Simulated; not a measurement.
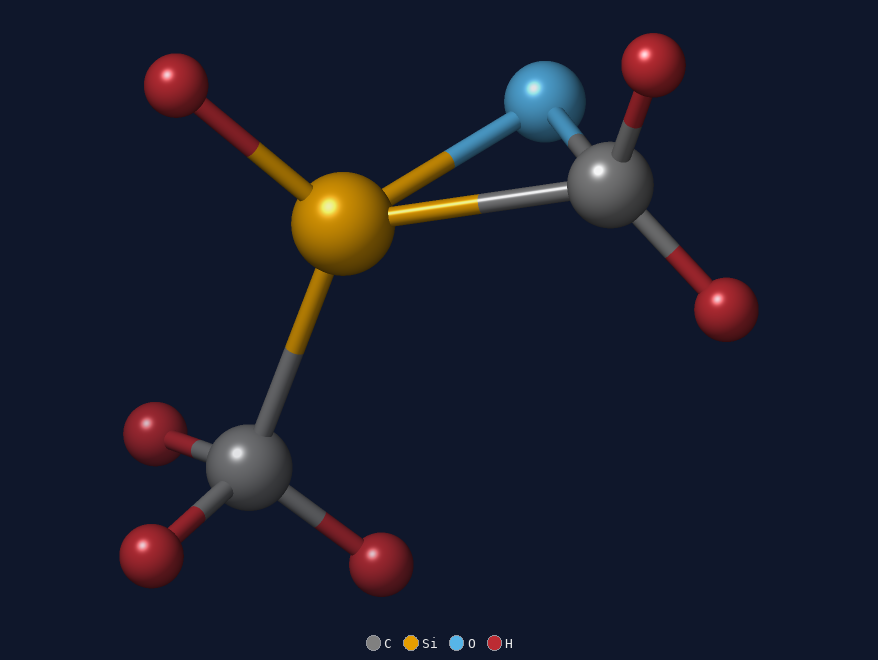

The geometry was computed by an optimisation with PBE-D4/def2-SVP. No frequency run is at hand to confirm it as a minimum.

Give the structural formula.

SMILES: C[Si@H]1CO1

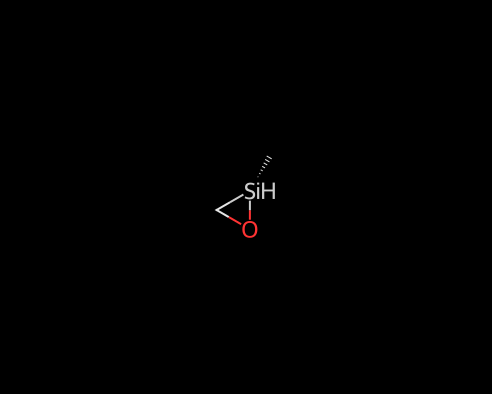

The run behind this (10 atoms in its input) took 11 s of wall time on 2 threads of Arm Neoverse V2. The host was shared, and the program was a development build.
